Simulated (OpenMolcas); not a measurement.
## Geometry relaxation, with input and output: SiH3Cl (part 1 of 5)

System: SiH3Cl, SMILES [SiH3]Cl.
Method: CASSCF/ANO-R1, sfX2C (OpenMolcas 26.06).

The geometry comes from this level: PBE0-D4/def2-TZVP.

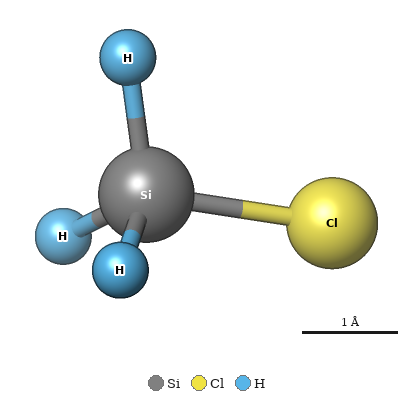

The input geometry (ball-and-stick view, seen at a tilt).

Input file:
```
>>> EXPORT MOLCAS_PRINT=2

&GATEWAY
  Coord
  coord.xyz
  Basis
  ANO-R1
  Group
  NoSym
  RICD
>>> COPY $CurrDir/step2.RasOrb $Project.RasOrb
>>> EXPORT MOLCAS_MAXITER=40
>>> Do While

&SEWARD

&RASSCF
  FileOrb
  $Project.RasOrb
  Spin
  1
  Nactel
  14 0 0
  Inactive
  10
  Ras2
  11
  OrbListing
  Nothing

&SLAPAF
>>> EndDo
```

File coord.xyz:
```
5

Si    -0.112000     0.018600    -0.030900
Cl     1.838300    -0.513500     0.329900
H     -0.950900    -0.488300     1.079100
H     -0.534700    -0.585700    -1.314900
H     -0.190800     1.495400    -0.104700
```

Launch command:
```bash
export MOLCAS_MEM=1860
pymolcas step7.inp > step7.log
```

Log:
```
--- Start Module: gateway ---

                                              &GATEWAY

                       available to each process: 1.9 GB of memory, 1 thread

++    Symmetry information:
      ---------------------

                    Character Table for C1

                             E
                    a        1  x, y, xy, Rz, z, xz, Ry, yz, Rx, I
--

++    Basis set information:
      ----------------------

      Basis set label: SI.ANO-R...4S3P1D.

      Electronic valence basis set:
      ------------------
      Associated Effective Charge  14.000000 au
      Associated Actual Charge     14.000000 au
      Nuclear Model: Finite nucleus - Gaussian distribution
        Gaussian exponent, Xi/bohr**(-2):  4.34677E+08

      Shell  nPrim  nBasis  Cartesian Spherical Contaminant
         s      16       4        X
         p      11       3        X
         d       7       1                 X

      Basis set label: CL.ANO-R...4S3P1D.

      Electronic valence basis set:
      ------------------
      Associated Effective Charge  17.000000 au
      Associated Actual Charge     17.000000 au
      Nuclear Model: Finite nucleus - Gaussian distribution
        Gaussian exponent, Xi/bohr**(-2):  3.84638E+08

      Shell  nPrim  nBasis  Cartesian Spherical Contaminant
         s      17       4        X
         p      11       3        X
         d       7       1                 X

      Basis set label: H.ANO-R...2S1P.

      Electronic valence basis set:
      ------------------
      Associated Effective Charge   1.000000 au
      Associated Actual Charge      1.000000 au
      Nuclear Model: Finite nucleus - Gaussian distribution
        Gaussian exponent, Xi/bohr**(-2):  2.12482E+09

      Shell  nPrim  nBasis  Cartesian Spherical Contaminant
         s       7       2        X
         p       4       1        X
--

++    Molecular structure info:
      -------------------------

                    ************************************************
                    **** Cartesian Coordinates / bohr, angstrom ****
                    ************************************************

     Center  Label                x              y              z                     x              y              z
        1      SI1             -0.211649       0.035149      -0.058393             -0.112000       0.018600      -0.030900
        2      CL2              3.473884      -0.970374       0.623421              1.838300      -0.513500       0.329900
        3      H3              -1.796941      -0.922753       2.039203             -0.950900      -0.488300       1.079100
        4      H4              -1.010437      -1.106813      -2.484801             -0.534700      -0.585700      -1.314900
        5      H5              -0.360560       2.825896      -0.197854             -0.190800       1.495400      -0.104700

                    ***************************************
                    *    InterNuclear Distances / bohr    *
                    ***************************************

               1 SI1           2 CL2           3 H3            4 H4            5 H5
    1 SI1      0.000000
    2 CL2      3.880605        0.000000
    3 H3       2.798327        5.457865        0.000000
    4 H4       2.798141        5.457910        4.595550        0.000000
    5 H5       2.798195        5.457941        4.595649        4.595505        0.000000

                    *******************************************
                    *    InterNuclear Distances / angstrom    *
                    *******************************************

               1 SI1           2 CL2           3 H3            4 H4            5 H5
    1 SI1      0.000000
    2 CL2      2.053528        0.000000
    3 H3       1.480811        2.888178        0.000000
    4 H4       1.480713        2.888202        2.431860        0.000000
    5 H5       1.480741        2.888218        2.431913        2.431836        0.000000

                    **************************************
                    *    Valence Bond Angles / degree    *
                    **************************************
                          Atom centers                 Phi
                      3 H3       1 SI1      4 H4       110.40
                      3 H3       1 SI1      5 H5       110.40
                      4 H4       1 SI1      5 H5       110.40
--

            Nuclear Potential Energy             86.33721820 au

--- Stop Module: gateway /rc=_RC_ALL_IS_WELL_ ---
--- Module gateway spent 1 second ---

>>> COPY step2.RasOrb step7.RasOrb

>>> EXPORT MOLCAS_MAXITER = 40

--- Start Module: seward ---

                                              &SEWARD

                       available to each process: 1.9 GB of memory, 1 thread

               SEWARD will generate:
                  Multipole Moment integrals up to order  2
                  Kinetic Energy integrals
                  Nuclear Attraction integrals (finite nuclei - Gaussian type)
                  One-Electron Hamiltonian integrals
                  Velocity integrals
                  Relativistic X2C integrals
                  Orbital angular momentum around (  1.7033  -0.4873   0.2959 )
                  Velocity quadrupole around (  1.7033  -0.4873   0.2959 )
                  Atomic mean-field integrals
                  RI decomposed two-electron repulsion integrals stored Cholesky style
                   - acCD auxiliary basis
                   - CD Threshold:   1.00E-04

                   Integrals are discarded if absolute value <: 1.00E-14
                   Integral cutoff threshold is set to       <: 1.00E-16

            Nuclear Potential Energy             86.33721820 au

      Basis set specifications :
      Symmetry species         a
      Basis functions           51

--- Stop Module: seward /rc=_RC_ALL_IS_WELL_ ---
--- Module seward spent 2 seconds ---

--- Start Module: rasscf ---

                                              &RASSCF

                       available to each process: 1.9 GB of memory, 1 thread

      Header of the ONEINT file:
      --------------------------

      OrdInt status: non-squared

      Cartesian coordinates in angstrom:
      -----------------------------------------------------
      No.  Label        X            Y            Z
      -----------------------------------------------------
       1   SI1       -0.11200000   0.01860000  -0.03090000
       2   CL2        1.83830000  -0.51350000   0.32990000
       3   H3        -0.95090000  -0.48830000   1.07910000
       4   H4        -0.53470000  -0.58570000  -1.31490000
       5   H5        -0.19080000   1.49540000  -0.10470000
      -----------------------------------------------------
      Nuclear repulsion energy =   86.33721820

++    Wave function specifications:
      -----------------------------

      Number of closed shell electrons          20
      Number of electrons in active shells      14
      Max number of holes in RAS1 space          0
      Max nr of electrons in RAS3 space          0
      Number of inactive orbitals               10
      Number of active orbitals                 11
      Number of secondary orbitals              30
      Spin quantum number                      0.0
      State symmetry                             1
--

++    Orbital specifications:
      -----------------------

      Symmetry species                           1
                                                 a
      Frozen orbitals                            0
      Inactive orbitals                         10
      Active orbitals                           11
      RAS1 orbitals                              0
      RAS2 orbitals                             11
      RAS3 orbitals                              0
      Secondary orbitals                        30
      Deleted orbitals                           0
      Number of basis functions                 51
--

++    CI expansion specifications:
      ----------------------------

      Number of CSFs                         32670
      Number of spin combinations            54615
      Number of determinants                108900
      Number of root(s) required                 1
      Root chosen for geometry opt.              1
      CI root used                               1

      highest root included in the CI            1
      max. size of the explicit Hamiltonian    200
--

++    Optimization specifications:
      ----------------------------

      RASSCF algorithm: LK RI/DF
      Maximum number of macro iterations       200
      Maximum number of SX iterations          100
      Threshold for RASSCF energy            1.000E-08
      Threshold for max MO rotation          1.000E-01
      Threshold for max BLB element          1.000E-04
      Level shift parameter                  5.000E-01
      Make Quasi-Newton update
--

      The MO-coefficients are taken from the file:
      step7.RasOrb
      Title: RASSCF average (pseudo-natural) orbitals

      Total molecular charge    0.00

      ************************************************************************************************************************
      *                                            Wave function control section                                             *
      ************************************************************************************************************************

                                         RASSCF iterations: Energy and convergence statistics
                                         ----------------------------------------------------

          iter iter root      energy       change     param      element    value   shift minimum  type update hh:mm:ss
 Nr of preliminary CI iterations:   4
        1   1    4    1  -752.32002374    0.00E+00  -2.74E-04   17  33 1  9.47E-05   0.00   0.00    SX    NO    0:00:01
        2   1    4    1  -752.32002380   -5.67E-08* -1.26E-04   16  34 1  1.78E-05   0.00   0.00    SX    NO    0:00:00
        3   1    3    1  -752.32002381   -8.86E-09  -7.00E-05   16  34 1  4.04E-06   0.00   0.00    SX    NO    0:00:00
        4   6    4    1  -752.32002754   -3.73E-06*  1.96E-04   17  33 1 -6.79E-05   0.00   0.00    SX    NO    0:00:01
        5   1    4    1  -752.32002756   -2.44E-08* -7.71E-05   16  34 1 -1.19E-05   0.00   1.30    QN   YES    0:00:00
        6   3    4    1  -752.32002757   -7.89E-09  -7.60E-04   17  33 1 -1.53E-05   0.00   1.11    QN   YES    0:00:01
      Convergence after  6 iterations
        7   4    4    1  -752.32002750    7.66E-08* -7.60E-04   16  34 1  1.01E-04*  0.00   1.11    QN   YES    0:00:01

      ************************************************************************************************************************
                                                      Wave function printout:
                       occupation of active orbitals, and spin coupling of open shells (u,d: Spin up or down)
      ************************************************************************************************************************

      Note: transformation to natural orbitals
      has been made, which may change the order of the CSFs.

      printout of CI-coefficients larger than  0.05 for root  1
      energy=    -752.320027
      conf/sym  11111111111     Coeff  Weight
             1  22222220000   0.98040 0.96119

      Natural orbitals and occupation numbers for root  1
      sym 1:   1.999109   1.987788   1.978937   1.978935   1.982982   1.996729   1.996730   0.015572   0.027602   0.017809
               0.017807

      ************************************************************************************************************************
      *                                                    Final results                                                     *
      ************************************************************************************************************************

++    Final optimization conditions:
      ------------------------------

      Average CI energy                            -752.32002750
      RASSCF energy for state  1                   -752.32002750
      Super-CI energy                                -0.00000000
      RASSCF energy change                            0.00000000
      Max change in MO coefficients              -1.050E-03
      Max non-diagonal density matrix element    -7.601E-04
      Maximum BLB matrix element                  1.006E-04
      (orbital pair  16,  34 in symmetry   1)
      Norm of electronic gradient            2.553E-04
--

      Final state energy(ies):
      ------------------------

::    RASSCF root number  1 Total energy:   -752.32002750
      Von Neumann Entropy (Root   1) =  0.31771

      Mulliken population analysis for root number:  1
      -----------------------------------------------

++    Molecular charges:
      ------------------

      Mulliken charges per centre
      ---------------------------

                SI1     CL2     H3      H4      H5
      Total   14.0253 17.1868  0.9293  0.9293  0.9293

      N-E     -0.0253 -0.1868  0.0707  0.0707  0.0707

      Total electronic charge=   34.000000

      Total            charge=   -0.000000
--

      Expectation values of various properties for root number:  1
      -----------------------------------------------------------

++    Molecular properties:
      ---------------------

      Charge (e):
                      =   -0.0000
      Dipole Moment (debye):
      Origin of the operator (angstrom)=    0.9013   -0.2579    0.1566
                   X= -1.4082E+00               Y=  3.8425E-01               Z= -2.6065E-01           Total=  1.4828E+00
      Quadrupole Moment (debye*angstrom):
      Origin of the operator (angstrom)=    0.9013   -0.2579    0.1566
                  XX= -2.6906E+01              XY= -2.9503E-01              XZ=  2.0022E-01              YY= -2.7906E+01
                  YZ= -5.4583E-02              ZZ= -2.7950E+01
      In traceless form (debye*angstrom)
                  XX=  1.0221E+00              XY= -4.4255E-01              XZ=  3.0033E-01              YY= -4.7841E-01
                  YZ= -8.1875E-02              ZZ= -5.4367E-01
--

      LoProp population analysis for root number:  1
      -----------------------------------------------

++    LoProp analysis:
      ----------------

++    Static properties:
      ------------------

      LoProp Charges per center
```

The OpenMolcas run behind this (5 atoms in its input) took 2.1 min (wall time) on one thread of Intel Xeon Platinum 8259CL (Skylake/Cascade Lake). The host was shared with other jobs, which can slow a run.
